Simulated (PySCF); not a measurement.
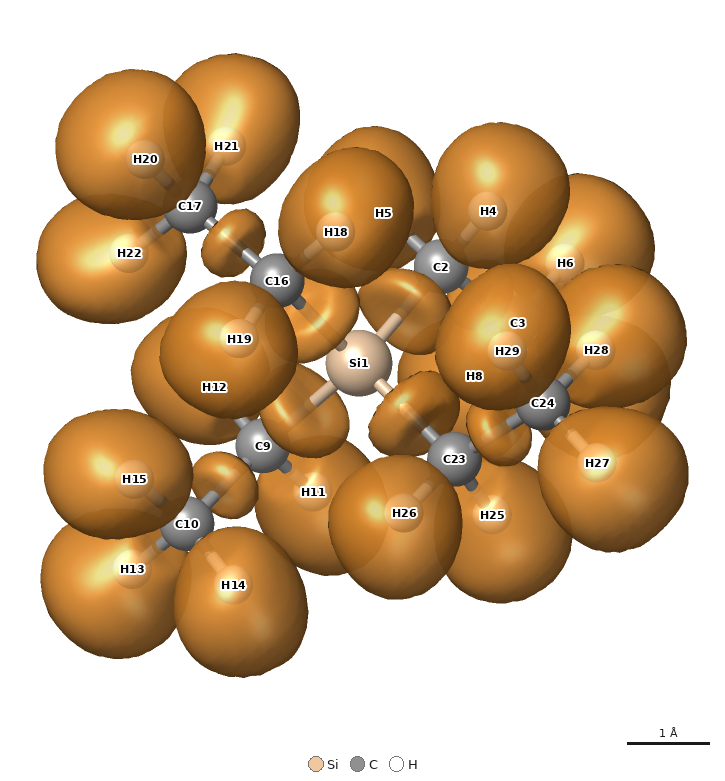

*C8H20Si (SiEt4). Isosurface of the ELF at 0.8 (orange), seen across its widest extent. Core shells and regions of very low density are left out.*

Geometry: PBE0-D3(BJ)/def2-SVP.

Method: PBE0/pcSseg-1, SCF density, gas phase, non-relativistic (PySCF).

The calculation's input:

```
{"job": {"kind": "nmr", "xc": "PBE0", "basis": "pcSseg-1"}, "charge": 0, "multiplicity": 1}
Si    -0.006032     0.004834     0.001055
C      0.033593    -0.019023     1.894149
C      0.617403    -1.290136     2.505148
H     -0.996920     0.140532     2.257186
H      0.602481     0.863483     2.236652
H      0.612902    -1.261993     3.606695
H      0.050526    -2.184593     2.201330
H      1.661301    -1.450516     2.190973
C      1.768394    -0.016431    -0.657679
C      1.894983     0.070728    -2.176036
H      2.258832    -0.933225    -0.284980
H      2.311542     0.819621    -0.181469
H      2.945900     0.063863    -2.506532
H      1.392773    -0.773106    -2.675782
H      1.438114     0.993667    -2.568626
C     -0.889577     1.573608    -0.586286
C     -0.180729     2.877786    -0.228925
H     -1.909745     1.566130    -0.162632
H     -1.026907     1.499622    -1.679954
H     -0.734675     3.761884    -0.583277
H     -0.056873     2.987753     0.860196
H      0.826276     2.926238    -0.673734
C     -0.932041    -1.515529    -0.643614
C     -2.347175    -1.689296    -0.098874
H     -0.320586    -2.406854    -0.415210
H     -0.954588    -1.452008    -1.746093
H     -2.835743    -2.594814    -0.493020
H     -2.352606    -1.770538     1.000197
H     -2.990323    -0.833848    -0.360295
```

Run with:

```sh
OMP_NUM_THREADS=2 python probes_run.py task.json out
```

Describe the localisation domains.

Answer. The ELF exceeds this value in four regions between bonded C–C atoms (shared pairs), four regions between bonded C–Si atoms (shared pairs) and 20 regions around hydrogen nuclei.

Values along some short contacts:
C–C (1.53 Å): the ELF peaks at about 0.95 between the atoms; a shared electron pair. C–Si (1.89 Å): the ELF peaks at about 0.95 between the atoms; localised, covalent bonding.

Run time: the PBE0/pcSseg-1 NMR shielding run behind this (29 atoms in its input) took 32 s (wall time) on 2 threads of AMD EPYC 9R45, with a peak memory of 2.1 GiB. The host was shared, so the time is rough.
